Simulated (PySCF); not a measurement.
# Tl⁻ (triplet) at other levels of theory, part 2 of 2

PySCF 2.14.0; each run moves one setting of the base script, with the edits that it forces.

**6. CASSCF (ROHF)**

Edit 4 changes step after the SCF: analyze → casscf; SCF type: UKS → ROHF; functional: bhandhlyp → none (Hartree–Fock); active space: none → 6 electrons in 5 orbitals.

input.py reads:

```python
from pyscf import gto, scf, mcscf

mol = gto.M(
    atom='Tl 0 0 0',
    basis='sbkjc',
    ecp={'Tl': 'sbkjc'},
    charge=-1,
    spin=2,
    symmetry=True,
    verbose=4,
)
mf = scf.ROHF(mol)
mf.kernel()
mc = mcscf.CASSCF(mf, 5, 6)
mc.kernel()
mc.analyze()
mf.dip_moment()
print('orbital energies (hartree):', mf.mo_energy[..., max(0, mol.nelec[1]-3):mol.nelec[0]+3].round(4))
```

Launch:

```
OMP_NUM_THREADS=1 python input.py
```

What it wrote:

```text
[... 33 set-up lines left out, the same as in an earlier log ...]
******** <class 'pyscf.scf.hf_symm.SymAdaptedROHF'> ********
method = SymAdaptedROHF
[... 12 set-up lines left out, the same as in an earlier log ...]
num. doubly occ = 10  num. singly occ = 2
[... 3 set-up lines left out, the same as in an earlier log ...]
init E= -172.377843044246
HOMO (p-1) = 0.107877708340012  LUMO (p+1) = 0.107877708340013
cycle= 1 E= -170.269869658459  delta_E= 2.11  |g|= 3.28  |ddm|= 3.95
HOMO (p+0) = -0.000194076194707904  LUMO (p+1) = 0.0698371553146728
cycle= 2 E= -171.335485474035  delta_E= -1.07  |g|= 1.66  |ddm|= 3.53
HOMO (p-1) = 0.155881532755032  LUMO (p+1) = 0.230264723125005
cycle= 3 E= -171.690897493532  delta_E= -0.355  |g|= 0.0423  |ddm|= 1.23
HOMO (p-1) = 0.15103223805685  LUMO (p+1) = 0.23394795593737
cycle= 4 E= -171.691383883027  delta_E= -0.000486  |g|= 0.00908  |ddm|= 0.0756
HOMO (p-1) = 0.148960459413225  LUMO (p+1) = 0.232027067278209
cycle= 5 E= -171.691403136813  delta_E= -1.93e-05  |g|= 0.000948  |ddm|= 0.00741
HOMO (p-1) = 0.148619782167889  LUMO (p+1) = 0.231712456104376
cycle= 6 E= -171.691403640188  delta_E= -5.03e-07  |g|= 6.81e-05  |ddm|= 0.00239
HOMO (p-1) = 0.14863129732379  LUMO (p+1) = 0.231719582525519
cycle= 7 E= -171.691403641095  delta_E= -9.07e-10  |g|= 6.58e-06  |ddm|= 7.83e-05
HOMO (p-1) = 0.148628420375731  LUMO (p+1) = 0.231717473306357
Extra cycle  E= -171.691403641105  delta_E= -1.06e-11  |g|= 3.6e-06  |ddm|= 8.38e-06
converged SCF energy = -171.691403641105

******** <class 'pyscf.mcscf.mc1step_symm.SymAdaptedCASSCF'> ********
CAS (4e+2e, 5o), ncore = 8, nvir = 18
max_cycle_macro = 50
max_cycle_micro = 4
conv_tol = 1e-07
conv_tol_grad = None
orbital rotation max_stepsize = 0.02
orbital rotation threshold for CI restart = 0.01
augmented hessian ah_max_cycle = 30
augmented hessian ah_conv_tol = 1e-12
augmented hessian ah_linear dependence = 1e-14
augmented hessian ah_level shift = 1e-08
augmented hessian ah_start_tol = 2.5
augmented hessian ah_start_cycle = 3
augmented hessian ah_grad_trust_region = 3
kf_trust_region = 3
kf_interval = 4
ci_response_space = 4
ci_grad_trust_region = 3
with_dep4 0
natorb = False
canonicalization = True
sorting_mo_energy = False
ao2mo_level = 2
internal_rotation = False
******** <class 'pyscf.fci.direct_spin1_symm.FCISolver'> ********
max. cycles = 50
conv_tol = 1e-08
davidson only = False
linear dependence = 1e-12
level shift = 0.001
max iter space = 12
nroots = 1
pspace_size = 400
spin = None
CI wfn symmetry = None
Symmetries of active orbitals: d-1 s+0 p+0 p-1 p+1

WARN: Wave-function symmetry for SO3 not supported. Wfn symmetry is mapped to D2h/C2v group.

WARN: mwfnsym Id 3 not found in group SO3. This might be caused by the projection from high-symmetry group to D2h symmetry.

Active space CI wfn symmetry = 3
CASCI E = -171.694516565209  S^2 = 2.0000000
Set conv_tol_grad to 0.000316228
macro iter   1 ( 21 JK    4 micro), CASSCF E = -171.698473897863  dE = -3.95733265e-03  S^2 = 2.0000000
               |grad[o]|=0.00685  |grad[c]|=0.00578  |ddm|=0.017  |maxRot[o]|=0.315
macro iter   2 ( 18 JK    4 micro), CASSCF E = -171.699770566463  dE = -1.29666860e-03  S^2 = 2.0000000
               |grad[o]|=0.0058  |grad[c]|=0.00186  |ddm|=0.00101  |maxRot[o]|=0.255
macro iter   3 (  3 JK    1 micro), CASSCF E = -171.699770611906  dE = -4.54421638e-08  S^2 = 2.0000000
               |grad[o]|=0.000137  |grad[c]|=2.31e-05  |ddm|=2.31e-05  |maxRot[o]|=0.000673
1-step CASSCF converged in   3 macro ( 42 JK   9 micro) steps
CASSCF canonicalization
Density matrix diagonal elements [1.99999432 1.97373224 1.         1.         0.02627345]
CASSCF energy = -171.699770611906
CASCI E = -171.699770611906  E(CI) = -6.53100881712047  S^2 = 2.0000000
Natural occ [1.99999432 1.97373224 1.         1.         0.02627345]
Natural orbital (expansion on meta-Lowdin AOs) in CAS space
               #1        #2        #3        #4        #5
0 Tl 5s          0.00000  -0.00175   0.00000   0.00000   0.00000
0 Tl 6s         -0.00000   0.96803  -0.00000  -0.00000   0.00000
0 Tl 7s          0.00000   0.23791   0.00000   0.00000  -0.00000
0 Tl 8s          0.00000  -0.07943   0.00000  -0.00000   0.00000
0 Tl 5px        -0.00000   0.00000   0.00000   0.00000  -0.01555
0 Tl 5py        -0.00000  -0.00000   0.00000  -0.01219   0.00000
0 Tl 5pz        -0.00000  -0.00000  -0.01219   0.00000   0.00000
0 Tl 6px         0.00000  -0.00000   0.00000   0.00000   0.99692
0 Tl 6py         0.00000   0.00000  -0.00000   0.86189   0.00000
0 Tl 6pz         0.00000   0.00000   0.86191  -0.00000   0.00000
0 Tl 7px        -0.00000  -0.00000  -0.00000  -0.00000   0.07163
0 Tl 7py        -0.00000   0.00000  -0.00000   0.50646  -0.00000
0 Tl 7pz        -0.00000   0.00000   0.50643  -0.00000  -0.00000
0 Tl 8px         0.00000  -0.00000  -0.00000  -0.00000  -0.02776
0 Tl 8py         0.00000   0.00000  -0.00000   0.02222   0.00000
0 Tl 8pz         0.00000   0.00000   0.02222  -0.00000  -0.00000
0 Tl 5dxy       -0.00000  -0.00000   0.00000  -0.00000   0.00000
0 Tl 5dyz        0.94774   0.00000   0.00000   0.00000   0.00000
0 Tl 5dz^2      -0.00000   0.00000  -0.00000  -0.00000  -0.00000
0 Tl 5dxz        0.00000   0.00000   0.00000   0.00000   0.00000
0 Tl 5dx2-y2    -0.00000  -0.00000  -0.00000  -0.00000   0.00000
0 Tl 6dxy        0.00000  -0.00000  -0.00000  -0.00000  -0.00000
0 Tl 6dyz        0.23656   0.00000  -0.00000  -0.00000  -0.00000
0 Tl 6dz^2       0.00000  -0.00000   0.00000   0.00000   0.00000
0 Tl 6dxz       -0.00000   0.00000   0.00000   0.00000   0.00000
0 Tl 6dx2-y2     0.00000   0.00000   0.00000  -0.00000  -0.00000
0 Tl 7dxy       -0.00000   0.00000  -0.00000   0.00000   0.00000
0 Tl 7dyz        0.21407  -0.00000  -0.00000   0.00000   0.00000
0 Tl 7dz^2      -0.00000   0.00000  -0.00000  -0.00000   0.00000
0 Tl 7dxz        0.00000   0.00000  -0.00000  -0.00000  -0.00000
0 Tl 7dx2-y2    -0.00000  -0.00000  -0.00000   0.00000   0.00000
<mo_coeff-mcscf|mo_coeff-hf>  1      1        0.99999328
<mo_coeff-mcscf|mo_coeff-hf>  2      2        0.99999988
<mo_coeff-mcscf|mo_coeff-hf>  3      3        1.00000000
<mo_coeff-mcscf|mo_coeff-hf>  4      4        1.00000000
<mo_coeff-mcscf|mo_coeff-hf>  5      5        1.00000000
<mo_coeff-mcscf|mo_coeff-hf>  6      6        1.00000000
<mo_coeff-mcscf|mo_coeff-hf>  7      7        1.00000000
<mo_coeff-mcscf|mo_coeff-hf>  8      8        1.00000000
<mo_coeff-mcscf|mo_coeff-hf>  9      9        1.00000000
<mo_coeff-mcscf|mo_coeff-hf>  10     10       0.99999208
<mo_coeff-mcscf|mo_coeff-hf>  11     11       0.99999985
<mo_coeff-mcscf|mo_coeff-hf>  12     12       0.99999985
<mo_coeff-mcscf|mo_coeff-hf>  13     13       0.83807676
<mo_coeff-mcscf|mo_coeff-hf>  13     15       0.54544051
<mo_coeff-mcscf|mo_coeff-hf>  14     14       0.99999880
<mo_coeff-mcscf|mo_coeff-hf>  15     13      -0.54547615
<mo_coeff-mcscf|mo_coeff-hf>  15     15       0.83812631
<mo_coeff-mcscf|mo_coeff-hf>  16     16       0.99999985
<mo_coeff-mcscf|mo_coeff-hf>  17     17       0.99999985
<mo_coeff-mcscf|mo_coeff-hf>  18     18       1.00000000
<mo_coeff-mcscf|mo_coeff-hf>  19     19       1.00000000
<mo_coeff-mcscf|mo_coeff-hf>  20     20       1.00000000
<mo_coeff-mcscf|mo_coeff-hf>  21     21       1.00000000
<mo_coeff-mcscf|mo_coeff-hf>  22     22       1.00000000
<mo_coeff-mcscf|mo_coeff-hf>  23     23       1.00000000
<mo_coeff-mcscf|mo_coeff-hf>  24     24       1.00000000
<mo_coeff-mcscf|mo_coeff-hf>  25     25       1.00000000
<mo_coeff-mcscf|mo_coeff-hf>  26     26       1.00000000
<mo_coeff-mcscf|mo_coeff-hf>  27     27       1.00000000
<mo_coeff-mcscf|mo_coeff-hf>  28     28       0.99993909
<mo_coeff-mcscf|mo_coeff-hf>  29     29       1.00000000
<mo_coeff-mcscf|mo_coeff-hf>  30     30       1.00000000
<mo_coeff-mcscf|mo_coeff-hf>  31     31       1.00000000
** Largest CI components **
  [alpha occ-orbitals] [beta occ-orbitals]            CI coefficient
  [0 1 2 3]            [0 1]                          -0.993409923884
  [0 2 3 4]            [0 4]                           0.114592248631
 ** Mulliken pop on meta-lowdin orthogonal AOs  **
 ** Mulliken pop  **
pop of  0 Tl 5s           1.99998
pop of  0 Tl 6s           1.84956
pop of  0 Tl 7s           0.11174
pop of  0 Tl 8s           0.01245
pop of  0 Tl 5px          1.99950
pop of  0 Tl 5py          1.99970
pop of  0 Tl 5pz          1.99970
pop of  0 Tl 6px          0.02661
pop of  0 Tl 6py          0.74329
pop of  0 Tl 6pz          0.74332
pop of  0 Tl 7px          0.00014
pop of  0 Tl 7py          0.25651
pop of  0 Tl 7pz          0.25648
pop of  0 Tl 8px          0.00002
pop of  0 Tl 8py          0.00050
pop of  0 Tl 8pz          0.00050
pop of  0 Tl 5dxy         1.79629
pop of  0 Tl 5dyz         1.79643
pop of  0 Tl 5dz^2        1.79638
pop of  0 Tl 5dxz         1.79628
pop of  0 Tl 5dx2-y2      1.79629
pop of  0 Tl 6dxy         0.11292
pop of  0 Tl 6dyz         0.11192
pop of  0 Tl 6dz^2        0.11225
pop of  0 Tl 6dxz         0.11293
pop of  0 Tl 6dx2-y2      0.11292
pop of  0 Tl 7dxy         0.09079
pop of  0 Tl 7dyz         0.09165
pop of  0 Tl 7dz^2        0.09136
pop of  0 Tl 7dxz         0.09079
pop of  0 Tl 7dx2-y2      0.09079
 ** Mulliken atomic charges  **
charge of    0Tl =     -1.00000
Mulliken spin population analysis on meta-Lowdin AOs:
 ** Mulliken pop on meta-lowdin orthogonal AOs  **
 ** Mulliken pop  **
pop of  0 Tl 5s           0.00000
pop of  0 Tl 6s           0.00000
pop of  0 Tl 7s           0.00000
pop of  0 Tl 8s           0.00000
pop of  0 Tl 5px          0.00000
pop of  0 Tl 5py          0.00015
pop of  0 Tl 5pz          0.00015
pop of  0 Tl 6px          0.00000
pop of  0 Tl 6py          0.74285
pop of  0 Tl 6pz          0.74288
pop of  0 Tl 7px          0.00000
pop of  0 Tl 7py          0.25650
pop of  0 Tl 7pz          0.25647
pop of  0 Tl 8px          0.00000
pop of  0 Tl 8py          0.00049
pop of  0 Tl 8pz          0.00049
pop of  0 Tl 5dxy         0.00000
pop of  0 Tl 5dyz         0.00000
pop of  0 Tl 5dz^2        0.00000
pop of  0 Tl 5dxz         0.00000
pop of  0 Tl 5dx2-y2      0.00000
pop of  0 Tl 6dxy         0.00000
pop of  0 Tl 6dyz         0.00000
pop of  0 Tl 6dz^2        0.00000
pop of  0 Tl 6dxz         0.00000
pop of  0 Tl 6dx2-y2      0.00000
pop of  0 Tl 7dxy         0.00000
pop of  0 Tl 7dyz         0.00000
pop of  0 Tl 7dz^2        0.00000
pop of  0 Tl 7dxz         0.00000
pop of  0 Tl 7dx2-y2      0.00000
 ** Mulliken atomic charges  **
charge of    0Tl =     19.00000
spop of 0 Tl 5s         0.00000
spop of 0 Tl 6s         0.00000
spop of 0 Tl 7s         0.00000
spop of 0 Tl 8s         0.00000
spop of 0 Tl 5px        0.00000
spop of 0 Tl 5py        0.00015
spop of 0 Tl 5pz        0.00015
spop of 0 Tl 6px        0.00000
spop of 0 Tl 6py        0.74285
spop of 0 Tl 6pz        0.74288
spop of 0 Tl 7px        0.00000
spop of 0 Tl 7py        0.25650
spop of 0 Tl 7pz        0.25647
spop of 0 Tl 8px        0.00000
spop of 0 Tl 8py        0.00049
spop of 0 Tl 8pz        0.00049
spop of 0 Tl 5dxy       0.00000
spop of 0 Tl 5dyz       0.00000
spop of 0 Tl 5dz^2      0.00000
spop of 0 Tl 5dxz       0.00000
spop of 0 Tl 5dx2-y2    0.00000
spop of 0 Tl 6dxy       0.00000
spop of 0 Tl 6dyz       0.00000
spop of 0 Tl 6dz^2      0.00000
spop of 0 Tl 6dxz       0.00000
spop of 0 Tl 6dx2-y2    0.00000
spop of 0 Tl 7dxy       0.00000
spop of 0 Tl 7dyz       0.00000
spop of 0 Tl 7dz^2      0.00000
spop of 0 Tl 7dxz       0.00000
spop of 0 Tl 7dx2-y2    0.00000
Mulliken atomic spins:
spin of  0Tl =      2.00000

WARN: System has nonzero charge -1; the dipole moment is origin-dependent.
Location of origin: [0. 0. 0.]

Dipole moment(X, Y, Z, Debye):  0.00000,  0.00000,  0.00000
orbital energies (hartree): [-0.5937 -0.5908 -0.2122  0.1486  0.1486  0.2317  0.4473  0.5624]
```

It took 1.2 s on 1 thread of Arm Neoverse V1, shared host.

Result: E(SCF) = -171.691404 Eh, 7 cycles, E(CAS) − E(SCF) = -0.00837 Eh.

Natural occupations of the active orbitals: 2.00, 1.97, 1.00, 1.00, 0.03. All lie within 0.1 of a whole number.

**7. Revpbe**

Edit 5 changes functional: bhandhlyp → revpbe.

input.py reads:

```python
from pyscf import gto, dft

mol = gto.M(
    atom='Tl 0 0 0',
    basis='sbkjc',
    ecp={'Tl': 'sbkjc'},
    charge=-1,
    spin=2,
    symmetry=True,
    verbose=4,
)
mf = dft.UKS(mol, xc='revpbe')
mf.kernel()
mf.mulliken_pop()
mf.dip_moment()
print('orbital energies (hartree):', [e[max(0, n-3):n+3].round(4) for e, n in zip(mf.mo_energy, mol.nelec)])
```

Launch:

```
OMP_NUM_THREADS=1 python input.py
```

What it wrote:

```text
[lines on the frontier levels of each cycle are left out]
[... 50 set-up lines left out, the same as in an earlier log ...]
XC functionals = revpbe
    Y. Zhang and W. Yang.,  Phys. Rev. Lett. 80, 890 (1998)
    J. P. Perdew, K. Burke, and M. Ernzerhof.,  Phys. Rev. Lett. 77, 3865 (1996)
    J. P. Perdew, K. Burke, and M. Ernzerhof.,  Phys. Rev. Lett. 78, 1396 (1997)
[... 13 set-up lines left out, the same as in an earlier log ...]
init E= -172.323830263072

cycle= 1 E= -159.79277146382  delta_E= 12.5  |g|= 5.02  |ddm|= 5.12
cycle= 2 E= -167.954286792597  delta_E= -8.16  |g|= 4.23  |ddm|= 7.64
cycle= 3 E= -172.161316077899  delta_E= -4.21  |g|= 1.04  |ddm|= 3.77
cycle= 4 E= -172.690757016733  delta_E= -0.529  |g|= 0.0947  |ddm|= 2.88
cycle= 5 E= -172.696599146669  delta_E= -0.00584  |g|= 0.00398  |ddm|= 0.292
cycle= 6 E= -172.696606276033  delta_E= -7.13e-06  |g|= 0.00118  |ddm|= 0.00695
cycle= 7 E= -172.696606910349  delta_E= -6.34e-07  |g|= 8.48e-05  |ddm|= 0.0026
cycle= 8 E= -172.696606913066  delta_E= -2.72e-09  |g|= 5.3e-06  |ddm|= 0.000122
cycle= 9 E= -172.696606913086  delta_E= -2e-11  |g|= 1.89e-07  |ddm|= 1.84e-05
Extra cycle  E= -172.696606913086  delta_E= 8.53e-14  |g|= 2.39e-07  |ddm|= 1.31e-06
converged SCF energy = -172.696606913086  <S^2> = 2.0016177  2S+1 = 3.0010783
 ** Mulliken pop       alpha | beta **
pop of  0 Tl 5s        1.00503 | 1.00473
pop of  0 Tl 6s        0.61008 | 0.66762
pop of  0 Tl 7s        0.35890 | 0.30027
pop of  0 Tl 8s        0.02599 | 0.02738
pop of  0 Tl 5px       0.99168 | 0.99171
pop of  0 Tl 5py       0.99205 | 0.99247
pop of  0 Tl 5pz       0.99168 | 0.99171
pop of  0 Tl 6px       0.19750 | 0.00182
pop of  0 Tl 6py       0.00251 | 0.00232
pop of  0 Tl 6pz       0.19760 | 0.00182
pop of  0 Tl 7px       0.79890 | 0.00033
pop of  0 Tl 7py       0.00022 | 0.00024
pop of  0 Tl 7pz       0.79880 | 0.00032
pop of  0 Tl 8px       0.01193 | 0.00615
pop of  0 Tl 8py       0.00521 | 0.00497
pop of  0 Tl 8pz       0.01192 | 0.00614
pop of  0 Tl 5dxy      0.66027 | 0.66540
pop of  0 Tl 5dyz      0.66025 | 0.66536
pop of  0 Tl 5dz^2     0.66132 | 0.66795
pop of  0 Tl 5dxz      0.66169 | 0.66927
pop of  0 Tl 5dx2-y2    0.66063 | 0.66539
pop of  0 Tl 6dxy      0.25777 | 0.26114
pop of  0 Tl 6dyz      0.25779 | 0.26116
pop of  0 Tl 6dz^2     0.25594 | 0.25992
pop of  0 Tl 6dxz      0.25464 | 0.25922
pop of  0 Tl 6dx2-y2    0.25849 | 0.26129
pop of  0 Tl 7dxy      0.08196 | 0.07346
pop of  0 Tl 7dyz      0.08197 | 0.07347
pop of  0 Tl 7dz^2     0.08274 | 0.07212
pop of  0 Tl 7dxz      0.08367 | 0.07152
pop of  0 Tl 7dx2-y2    0.08089 | 0.07332
In total            12.00000 | 10.00000
 ** Mulliken atomic charges   ( Nelec_alpha | Nelec_beta ) **
charge of  0Tl =     -1.00000  (    12.00000     10.00000 )

WARN: System has nonzero charge -1; the dipole moment is origin-dependent.
Location of origin: [0. 0. 0.]

Dipole moment(X, Y, Z, Debye):  0.00000,  0.00000,  0.00000
orbital energies (hartree): [array([-0.1161,  0.105 ,  0.105 ,  0.1104,  0.2822,  0.3886]), array([-0.3215, -0.3178, -0.0874,  0.1328,  0.1529,  0.1529])]
```

Run time: 1.3 s. Hardware: 1 thread of Arm Neoverse V1, shared host.

Result: E(SCF) = -172.696607 Eh, 9 cycles, ⟨S²⟩ = 2.002.

**8. All runs together**

This closing draws on all 2 parts.

```
          run  E(SCF) (hartree)  from base (eV)  cycles  gap, α spin (eV)                 after the SCF
         base       -172.531643               0       9              2.73                           n/a
        hse06       -172.641971  not comparable       9              0.69                           n/a
      wb97m-v       -172.545952  not comparable      10              4.86                           n/a
        x3lyp       -172.634980  not comparable       9              1.18                           n/a
CASSCF (ROHF)       -171.691404  not comparable       7               n/a  CASSCF correlation -0.228 eV
       revpbe       -172.696607  not comparable       9              0.15                           n/a
```

Wall time on 1 thread of Arm Neoverse V1, shared host, start-up included: base 1.4 s; hse06 2 s; wb97m-v 20 s; x3lyp 1.4 s; CASSCF (ROHF) 1.2 s; revpbe 1.3 s.

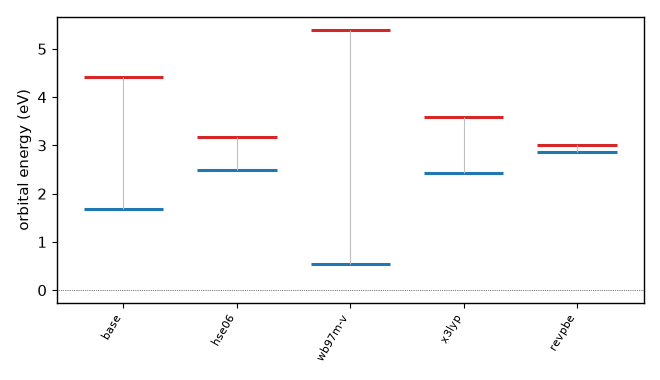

Highest filled (blue) and lowest empty (red) level of each run. Open-shell runs show the α spin alone.

The highest filled level of this anion is positive: the basis lacks diffuse functions or the electron is not bound, so these numbers hang on the basis. The α-spin gap between the frontier levels is 0.1 eV with revpbe (0 % exact exchange) and 2.7 eV with bhandhlyp (50 %): exact exchange opens it. A lower total energy from another functional means nothing by itself. The dearest run is “wb97m-v”, at 20 s against 1.4 s.
